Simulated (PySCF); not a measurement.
# Geometry relaxation, with input and output: CH3F3Si (charge +1) (part 1 of 2)

CH3F3Si, charge +1, multiplicity 2, computed with HF/6-31G*, UHF (PySCF 2.14.0).

The atoms were displaced at random from an optimised geometry. The geometry is that of the parent species in another charge or spin state. Figures and captions count atoms from 1; the log counts them from 0 in places.

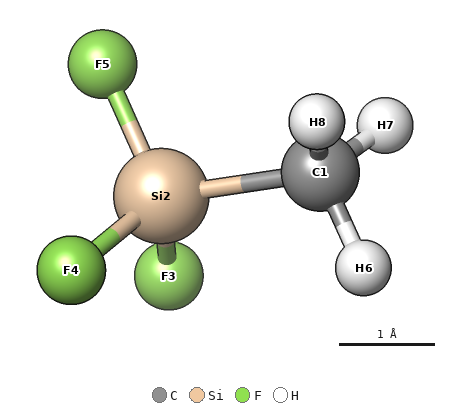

**Figure 1.** The starting structure (ball-and-stick view, seen at a tilt; atoms are numbered from 1 in the order of the input).

Key numbers

```tsv
quantity	value
outcome	converged
total energy	−626.668005 hartree
basis functions	80
⟨S²⟩	0.756
zero-point energy	0.046565 hartree
wavenumbers, lowest and highest	82 and 3394 cm⁻¹
hardware	1 thread of Intel Xeon @ 2.50GHz (Skylake/Cascade Lake), 192 GiB of memory available, shared host
wall time	3.8 min
peak memory	0.2 GiB
```

Remarks

The record of the run, not the program, notes: dipole of an ion depends on the origin.

Input file (calc.py)
```python
from pyscf import gto, scf, symm
from pyscf.hessian import thermo
from pyscf.geomopt.geometric_solver import kernel as optimise

system = gto.Mole()
system.atom = '''
C     -0.815210    -0.129784     0.516512
Si     0.745907     0.159958    -0.463430
F      1.949970    -0.550181     0.146025
F      0.552050    -0.420561    -1.940846
F      0.997186     1.685560    -0.552676
H     -1.022255    -1.240290     0.570147
H     -0.723499     0.213944     1.524651
H     -1.658768     0.308617     0.092692
'''
system.verbose = 3
system.basis = '6-31g*'
system.charge = 1
system.max_memory = 1860
system.spin = 1
system.build()

myscf = scf.UHF(system)
myscf.conv_tol = 1e-10
myscf = myscf.newton()
converged, mol_eq = optimise(myscf, maxsteps=80)
print('converged:', converged)
print(mol_eq.tostring())

myscf.reset(mol_eq)
system = mol_eq
myscf.kernel()
e_tot = myscf.e_tot
print(f'total energy: {e_tot:.8f} hartree')
hess = myscf.Hessian().kernel()
modes = thermo.harmonic_analysis(system, hess)
thermo.dump_normal_mode(system, modes)
symm.geom.TOLERANCE = 1e-3  # for the symmetry number
th = thermo.thermo(myscf, modes['freq_au'], 298.15, 101325)
thermo.dump_thermo(system, th)
```

Command:
```bash
OMP_NUM_THREADS=1 python calc.py
```

Log
```
#|     Arguments passed to driver run_optimizer():      |#
customengine              <pyscf.geomopt.geometric_solver.PySCFEngine object>
maxiter                   80
----------------------------------------------------------
Custom engine selected.
Bonds will be generated from interatomic distances less than 1.20 times sum of covalent radii
24 internal coordinates being used (instead of 24 Cartesians)
Internal coordinate system (atoms numbered from 1):
Distance 1-2
Distance 1-6
Distance 1-7
Distance 1-8
Distance 2-3
Distance 2-4
Distance 2-5
Angle 2-1-6
Angle 2-1-7
Angle 2-1-8
Angle 6-1-7
Angle 6-1-8
Angle 7-1-8
Angle 1-2-3
Angle 1-2-4
Angle 1-2-5
Angle 3-2-4
Angle 3-2-5
Angle 4-2-5
Dihedral 6-1-2-3
Dihedral 6-1-2-4
Dihedral 6-1-2-5
Dihedral 7-1-2-3
Dihedral 7-1-2-4
Dihedral 7-1-2-5
Dihedral 8-1-2-3
Dihedral 8-1-2-4
Dihedral 8-1-2-5
Translation-X 1-8
Translation-Y 1-8
Translation-Z 1-8
Rotation-A 1-8
Rotation-B 1-8
Rotation-C 1-8
<class 'geometric.internal.Distance'> : 7
<class 'geometric.internal.Angle'> : 12
<class 'geometric.internal.Dihedral'> : 9
<class 'geometric.internal.TranslationX'> : 1
<class 'geometric.internal.TranslationY'> : 1
<class 'geometric.internal.TranslationZ'> : 1
<class 'geometric.internal.RotationA'> : 1
<class 'geometric.internal.RotationB'> : 1
<class 'geometric.internal.RotationC'> : 1
> ===== Optimization Info: ====
> Job type: Energy minimization
> Maximum number of optimization cycles: 80
> Initial / maximum trust radius (Angstrom): 0.100 / 0.300
> Convergence Criteria:
> Will converge when all 5 criteria are reached:
>  |Delta-E| < 1.00e-06
>  RMS-Grad  < 3.00e-04
>  Max-Grad  < 4.50e-04
>  RMS-Disp  < 1.20e-03
>  Max-Disp  < 1.80e-03
> === End Optimization Info ===

Geometry optimization cycle 1
Cartesian coordinates (Angstrom)
 Atom        New coordinates             dX        dY        dZ
   C  -0.815210  -0.129784   0.516512    0.000000  0.000000  0.000000
  Si   0.745907   0.159958  -0.463430    0.000000  0.000000  0.000000
   F   1.949970  -0.550181   0.146025    0.000000  0.000000  0.000000
   F   0.552050  -0.420561  -1.940846    0.000000  0.000000  0.000000
   F   0.997186   1.685560  -0.552676   -0.000000  0.000000  0.000000
   H  -1.022255  -1.240290   0.570147    0.000000  0.000000  0.000000
   H  -0.723499   0.213944   1.524651    0.000000 -0.000000  0.000000
   H  -1.658768   0.308617   0.092692    0.000000  0.000000  0.000000

WARN: Mole.unit (angstrom) is changed to Bohr

WARN: HOMO -0.401787627707973 >= LUMO -0.401787627707973

converged SCF energy = -626.610437896432  <S^2> = 0.7563224  2S+1 = 2.0063124
--------------- SecondOrderUHF_Scanner gradients ---------------
         x                y                z
0 C     0.0973966986     0.0672466187    -0.0786692245
1 Si    -0.0866939033    -0.0103443462     0.1163141130
2 F     0.0004602980     0.0114909611    -0.0229179271
3 F     0.0137692821    -0.0127622590    -0.0476502540
4 F     0.0177461709     0.0054816026    -0.0126600225
5 H    -0.0302718613    -0.0132265355     0.0199771757
6 H    -0.0277583391    -0.0187532116    -0.0091052053
7 H     0.0153516541    -0.0291328302     0.0347113446
----------------------------------------------
cycle 1: E = -626.610437896  dE = -626.61  norm(grad) = 0.223874
Step    0 : Gradient = 7.915e-02/1.454e-01 (rms/max) Energy = -626.6104378964
Hessian Eigenvalues: 2.30000e-02 5.00000e-02 5.00000e-02 ... 5.13787e-01 6.25633e-01 6.89711e-01

Geometry optimization cycle 2
Cartesian coordinates (Angstrom)
 Atom        New coordinates             dX        dY        dZ
   C  -0.863875  -0.146813   0.542950   -0.048665 -0.017029  0.026438
  Si   0.798402   0.156884  -0.506688    0.052495 -0.003074 -0.043258
   F   1.918856  -0.596076   0.223869   -0.031114 -0.045895  0.077844
   F   0.458402  -0.445003  -1.900465   -0.093648 -0.024442  0.040381
   F   0.919945   1.693852  -0.502500   -0.077241  0.008292  0.050176
   H  -0.906652  -1.247312   0.489741    0.115603 -0.007022 -0.080406
   H  -0.632151   0.254936   1.529188    0.091348  0.040992  0.004537
   H  -1.667546   0.356796   0.016979   -0.008778  0.048179 -0.075713
converged SCF energy = -626.656969119524  <S^2> = 0.75614594  2S+1 = 2.0061365
--------------- SecondOrderUHF_Scanner gradients ---------------
         x                y                z
0 C     0.0491510474     0.0212342430    -0.0345078125
1 Si    -0.0379976993    -0.0059275867     0.0463462687
2 F     0.0052050701     0.0005566649    -0.0059816240
3 F     0.0022358314    -0.0055082729    -0.0184721077
4 F     0.0046599771     0.0055675664    -0.0045966545
5 H    -0.0086945671    -0.0092354989     0.0053819996
6 H    -0.0074073891    -0.0029843799     0.0065426902
7 H    -0.0071522705    -0.0037027359     0.0052872402
----------------------------------------------
cycle 2: E = -626.65696912  dE = -0.0465312  norm(grad) = 0.0926676
Step    1 : Displace = 9.665e-02/1.410e-01 (rms/max) Trust = 1.000e-01 (=) Grad = 3.276e-02/6.370e-02 (rms/max) E (change) = -626.6569691195 (-4.653e-02) Quality = 1.142
Hessian Eigenvalues: 2.30000e-02 5.00000e-02 5.00000e-02 ... 5.02091e-01 6.24921e-01 6.91994e-01

Geometry optimization cycle 3
Cartesian coordinates (Angstrom)
 Atom        New coordinates             dX        dY        dZ
   C  -0.910635  -0.170351   0.574951   -0.046760 -0.023538  0.032001
  Si   0.831424   0.163653  -0.547598    0.033022  0.006769 -0.040910
   F   1.865126  -0.612313   0.278616   -0.053730 -0.016237  0.054747
   F   0.403355  -0.457609  -1.874795   -0.055047 -0.012605  0.025670
   F   0.873424   1.694689  -0.465691   -0.046520  0.000838  0.036809
   H  -0.844113  -1.239722   0.450283    0.062539  0.007591 -0.039459
   H  -0.565126   0.273735   1.498396    0.067026  0.018799 -0.030791
   H  -1.628075   0.375179  -0.021088    0.039471  0.018383 -0.038067
converged SCF energy = -626.665769927541  <S^2> = 0.75736497  2S+1 = 2.0073515
--------------- SecondOrderUHF_Scanner gradients ---------------
         x                y                z
0 C     0.0032241655    -0.0018750081    -0.0026172002
1 Si    -0.0086562825    -0.0045731388    -0.0015484682
2 F    -0.0005968700    -0.0012946756     0.0015144282
3 F    -0.0003422417     0.0019906167     0.0073329126
4 F    -0.0027688130    -0.0001808232     0.0017181602
5 H     0.0038957838     0.0036435145    -0.0026859615
6 H     0.0033628059     0.0012495105    -0.0014871283
7 H     0.0018814520     0.0010400040    -0.0022267427
----------------------------------------------
cycle 3: E = -626.665769928  dE = -0.00880081  norm(grad) = 0.0158795
Step    2 : Displace = 6.591e-02/7.811e-02 (rms/max) Trust = 1.414e-01 (+) Grad = 5.614e-03/9.912e-03 (rms/max) E (change) = -626.6657699275 (-8.801e-03) Quality = 0.923
Hessian Eigenvalues: 2.30000e-02 5.00000e-02 5.00000e-02 ... 5.15986e-01 6.24807e-01 6.92026e-01

Geometry optimization cycle 4
Cartesian coordinates (Angstrom)
 Atom        New coordinates             dX        dY        dZ
   C  -0.923495  -0.176311   0.585541   -0.012859 -0.005960  0.010590
  Si   0.852383   0.171751  -0.564611    0.020960  0.008098 -0.017013
   F   1.893542  -0.598717   0.256328    0.028416  0.013596 -0.022288
   F   0.444298  -0.445461  -1.904313    0.040942  0.012148 -0.029519
   F   0.918052   1.702048  -0.494470    0.044628  0.007359 -0.028779
   H  -0.894003  -1.252524   0.485997   -0.049891 -0.012802  0.035714
   H  -0.605971   0.262076   1.521298   -0.040846 -0.011659  0.022902
   H  -1.659425   0.364400   0.007305   -0.031350 -0.010780  0.028393
converged SCF energy = -626.667448269101  <S^2> = 0.75654583  2S+1 = 2.0065352
--------------- SecondOrderUHF_Scanner gradients ---------------
         x                y                z
0 C     0.0056830145     0.0004804534    -0.0034892190
1 Si    -0.0068977157    -0.0028493447     0.0013776170
2 F     0.0006314151    -0.0001798037     0.0000891856
3 F     0.0006578534     0.0008533658     0.0024406657
4 F    -0.0003104014    -0.0001424744     0.0004614718
5 H     0.0008516878     0.0010823167    -0.0008389769
6 H    -0.0000645974     0.0004889827    -0.0002796258
7 H    -0.0005512563     0.0002665041     0.0002388817
----------------------------------------------
cycle 4: E = -626.667448269  dE = -0.00167834  norm(grad) = 0.0106554
Step    3 : Displace = 4.518e-02/6.265e-02 (rms/max) Trust = 2.000e-01 (+) Grad = 3.767e-03/7.589e-03 (rms/max) E (change) = -626.6674482691 (-1.678e-03) Quality = 1.290
Hessian Eigenvalues: 2.29999e-02 5.00000e-02 5.00000e-02 ... 5.04334e-01 6.24809e-01 6.91690e-01

Geometry optimization cycle 5
Cartesian coordinates (Angstrom)
 Atom        New coordinates             dX        dY        dZ
   C  -0.939301  -0.185648   0.598429   -0.015806 -0.009337  0.012888
  Si   0.871967   0.181226  -0.580402    0.019583  0.009475 -0.015791
   F   1.902924  -0.591771   0.249599    0.009382  0.006946 -0.006730
   F   0.462608  -0.437389  -1.921619    0.018310  0.008072 -0.017306
   F   0.941479   1.710745  -0.511173    0.023428  0.008697 -0.016703
   H  -0.926245  -1.264224   0.510818   -0.032241 -0.011701  0.024821
   H  -0.621709   0.254411   1.532873   -0.015738 -0.007665  0.011575
   H  -1.666343   0.359913   0.014551   -0.006918 -0.004487  0.007246
converged SCF energy = -626.667934512833  <S^2> = 0.75625988  2S+1 = 2.0062501
--------------- SecondOrderUHF_Scanner gradients ---------------
         x                y                z
0 C     0.0019374564     0.0007792518    -0.0010502522
1 Si    -0.0016842231    -0.0006317534     0.0007465908
2 F     0.0001757830     0.0001482645    -0.0000067761
3 F     0.0001220273    -0.0001903303    -0.0000933015
4 F     0.0001712271    -0.0001055592     0.0002810666
5 H     0.0002627095    -0.0005281171    -0.0004451045
6 H    -0.0005286200     0.0004010955    -0.0001301083
7 H    -0.0004563602     0.0001271481     0.0006978852
----------------------------------------------
cycle 5: E = -626.667934513  dE = -0.000486244  norm(grad) = 0.00334725
Step    4 : Displace = 2.589e-02/4.224e-02 (rms/max) Trust = 2.828e-01 (+) Grad = 1.183e-03/2.338e-03 (rms/max) E (change) = -626.6679345128 (-4.862e-04) Quality = 1.222
Hessian Eigenvalues: 2.29999e-02 5.00000e-02 5.00000e-02 ... 5.08855e-01 6.24775e-01 6.91765e-01

Geometry optimization cycle 6
Cartesian coordinates (Angstrom)
 Atom        New coordinates             dX        dY        dZ
   C  -0.945122  -0.190030   0.603253   -0.005821 -0.004382  0.004823
  Si   0.878482   0.184809  -0.584547    0.006515  0.003584 -0.004145
   F   1.906374  -0.589986   0.247263    0.003449  0.001785 -0.002335
   F   0.466634  -0.433118  -1.925086    0.004026  0.004271 -0.003466
   F   0.946409   1.714293  -0.517037    0.004930  0.003548 -0.005864
   H  -0.940148  -1.267723   0.521670   -0.013903 -0.003499  0.010852
   H  -0.624145   0.250383   1.536332   -0.002436 -0.004028  0.003458
   H  -1.663103   0.358634   0.011228    0.003239 -0.001278 -0.003323
converged SCF energy = -626.667988355568  <S^2> = 0.75620641  2S+1 = 2.0061968
--------------- SecondOrderUHF_Scanner gradients ---------------
         x                y                z
0 C     0.0001432438    -0.0002036667    -0.0001088811
1 Si    -0.0000913880    -0.0001644449    -0.0000830595
2 F     0.0000180159     0.0000344408     0.0000046827
3 F     0.0000873335    -0.0000508646    -0.0000008709
4 F     0.0001226257    -0.0000340600     0.0000484890
5 H     0.0002119993     0.0001548579    -0.0002284511
6 H    -0.0002415332     0.0002167209    -0.0000360182
7 H    -0.0002502971     0.0000470166     0.0004041091
----------------------------------------------
cycle 6: E = -626.667988356  dE = -5.38427e-05  norm(grad) = 0.000776096
Step    5 : Displace = 9.135e-03/1.792e-02 (rms/max) Trust = 3.000e-01 (+) Grad = 2.744e-04/4.777e-04 (rms/max) E (change) = -626.6679883556 (-5.384e-05) Quality = 1.195
Hessian Eigenvalues: 2.29997e-02 4.96904e-02 5.00000e-02 ... 5.08766e-01 6.24737e-01 6.91770e-01

Geometry optimization cycle 7
Cartesian coordinates (Angstrom)
 Atom        New coordinates             dX        dY        dZ
   C  -0.945921  -0.191579   0.604314   -0.000799 -0.001549  0.001061
  Si   0.879741   0.185710  -0.584936    0.001259  0.000900 -0.000389
   F   1.907891  -0.589159   0.246425    0.001517  0.000826 -0.000838
   F   0.466424  -0.431496  -1.925422   -0.000210  0.001622 -0.000337
   F   0.945320   1.715289  -0.517526   -0.001089  0.000996 -0.000488
   H  -0.946763  -1.269749   0.526563   -0.006615 -0.002025  0.004893
   H  -0.623241   0.249197   1.536645    0.000904 -0.001186  0.000313
   H  -1.658071   0.359050   0.007013    0.005032  0.000416 -0.004215
converged SCF energy = -626.66799725539  <S^2> = 0.75620942  2S+1 = 2.0061998
--------------- SecondOrderUHF_Scanner gradients ---------------
         x                y                z
0 C    -0.0003348122     0.0000445780     0.0001618926
1 Si     0.0003270537    -0.0000019549    -0.0001360933
2 F    -0.0000288816    -0.0000307547     0.0000363531
3 F    -0.0000028075    -0.0000240794    -0.0000465315
4 F     0.0000410975     0.0000097773    -0.0000328923
5 H     0.0001801176    -0.0001169204    -0.0001734951
6 H    -0.0000670367     0.0001147242    -0.0000165733
7 H    -0.0001147309     0.0000046299     0.0002073399
----------------------------------------------
cycle 7: E = -626.667997255  dE = -8.89982e-06  norm(grad) = 0.000651785
Step    6 : Displace = 4.077e-03/8.439e-03 (rms/max) Trust = 3.000e-01 (=) Grad = 2.304e-04/3.746e-04 (rms/max) E (change) = -626.6679972554 (-8.900e-06) Quality = 1.418
Hessian Eigenvalues: 2.29989e-02 3.90051e-02 5.00000e-02 ... 5.08958e-01 6.24931e-01 6.91863e-01

Geometry optimization cycle 8
Cartesian coordinates (Angstrom)
 Atom        New coordinates             dX        dY        dZ
   C  -0.945345  -0.193026   0.604532    0.000576 -0.001447  0.000218
  Si   0.879704   0.185949  -0.584526   -0.000037  0.000240  0.000410
   F   1.909780  -0.588047   0.245203    0.001889  0.001112 -0.001222
   F   0.465514  -0.430247  -1.925219   -0.000910  0.001249  0.000203
   F   0.942204   1.715635  -0.516330   -0.003116  0.000346  0.001196
   H  -0.953829  -1.271185   0.531636   -0.007066 -0.001436  0.005073
   H  -0.621560   0.248297   1.536248    0.001681 -0.000901 -0.000396
   H  -1.651087   0.359887   0.001531    0.006984  0.000837 -0.005482
converged SCF energy = -626.668003168184  <S^2> = 0.7562168  2S+1 = 2.0062072
--------------- SecondOrderUHF_Scanner gradients ---------------
         x                y                z
0 C    -0.0004056671    -0.0000133168     0.0001908617
1 Si     0.0003856750     0.0000469521    -0.0000744431
2 F    -0.0000441944    -0.0000466890     0.0000363277
3 F    -0.0000489196     0.0000221583    -0.0000387103
4 F    -0.0000215559     0.0000201639    -0.0000764497
5 H     0.0000947538     0.0000031344    -0.0000657538
6 H     0.0000504096     0.0000035304     0.0000020784
7 H    -0.0000105015    -0.0000359332     0.0000260890
----------------------------------------------
cycle 8: E = -626.668003168  dE = -5.91279e-06  norm(grad) = 0.000626231
Step    7 : Displace = 4.792e-03/8.874e-03 (rms/max) Trust = 3.000e-01 (=) Grad = 2.214e-04/4.485e-04 (rms/max) E (change) = -626.6680031682 (-5.913e-06) Quality = 1.319
Hessian Eigenvalues: 2.29971e-02 3.34939e-02 5.00000e-02 ... 5.08596e-01 6.24909e-01 6.91831e-01

Geometry optimization cycle 9
Cartesian coordinates (Angstrom)
 Atom        New coordinates             dX        dY        dZ
   C  -0.944249  -0.193556   0.604130    0.001097 -0.000530 -0.000401
  Si   0.878847   0.185677  -0.583970   -0.000857 -0.000272  0.000556
   F   1.910810  -0.587313   0.244336    0.001030  0.000734 -0.000867
   F   0.464845  -0.430072  -1.924914   -0.000669  0.000174  0.000305
   F   0.939678   1.715404  -0.514621   -0.002527 -0.000231  0.001709
   H  -0.957193  -1.271866   0.533944   -0.003364 -0.000681  0.002308
   H  -0.620447   0.248304   1.535609    0.001113  0.000007 -0.000639
   H  -1.646911   0.360686  -0.001440    0.004176  0.000798 -0.002971
converged SCF energy = -626.668005051065  <S^2> = 0.75622293  2S+1 = 2.0062133
--------------- SecondOrderUHF_Scanner gradients ---------------
         x                y                z
0 C    -0.0001708006     0.0000568838     0.0000769454
1 Si     0.0001723659     0.0000176475     0.0000087767
2 F    -0.0000309031    -0.0000167442     0.0000138745
3 F    -0.0000363942     0.0000256523    -0.0000163739
4 F    -0.0000218109     0.0000101248    -0.0000493419
5 H     0.0000211180    -0.0000461229    -0.0000130549
6 H     0.0000491884    -0.0000201156     0.0000023158
7 H     0.0000172366    -0.0000273258    -0.0000231417
----------------------------------------------
cycle 9: E = -626.668005051  dE = -1.88288e-06  norm(grad) = 0.00028683
Step    8 : Displace = 2.754e-03/5.173e-03 (rms/max) Trust = 3.000e-01 (=) Grad = 1.014e-04/1.958e-04 (rms/max) E (change) = -626.6680050511 (-1.883e-06) Quality = 1.219
Hessian Eigenvalues: 2.29946e-02 3.41032e-02 5.00000e-02 ... 5.08439e-01 6.24810e-01 6.91899e-01

Geometry optimization cycle 10
Cartesian coordinates (Angstrom)
 Atom        New coordinates             dX        dY        dZ
   C  -0.943791  -0.193561   0.603896    0.000457 -0.000005 -0.000235
  Si   0.878401   0.185464  -0.583831   -0.000446 -0.000213  0.000139
   F   1.911044  -0.587130   0.244019    0.000233  0.000182 -0.000318
   F   0.464798  -0.430303  -1.924876   -0.000047 -0.000231  0.000038
   F   0.938958   1.715184  -0.513868   -0.000720 -0.000220  0.000753
   H  -0.957542  -1.271820   0.534171   -0.000349  0.000046  0.000227
   H  -0.620316   0.248490   1.535403    0.000131  0.000185 -0.000207
   H  -1.646170   0.360941  -0.001838    0.000740  0.000255 -0.000398
converged SCF energy = -626.668005279574  <S^2> = 0.75622287  2S+1 = 2.0062132
--------------- SecondOrderUHF_Scanner gradients ---------------
         x                y                z
0 C    -0.0000166611    -0.0000026406     0.0000027248
1 Si     0.0000276196    -0.0000020344     0.0000214728
2 F    -0.0000119709     0.0000022936     0.0000030949
3 F    -0.0000120185     0.0000109211    -0.0000045954
4 F    -0.0000028590     0.0000007767    -0.0000159941
5 H    -0.0000030583     0.0000097575     0.0000012278
6 H     0.0000156945    -0.0000080515     0.0000009712
7 H     0.0000032538    -0.0000110225    -0.0000089020
----------------------------------------------
cycle 10: E = -626.66800528  dE = -2.28509e-07  norm(grad) = 5.34519e-05
```
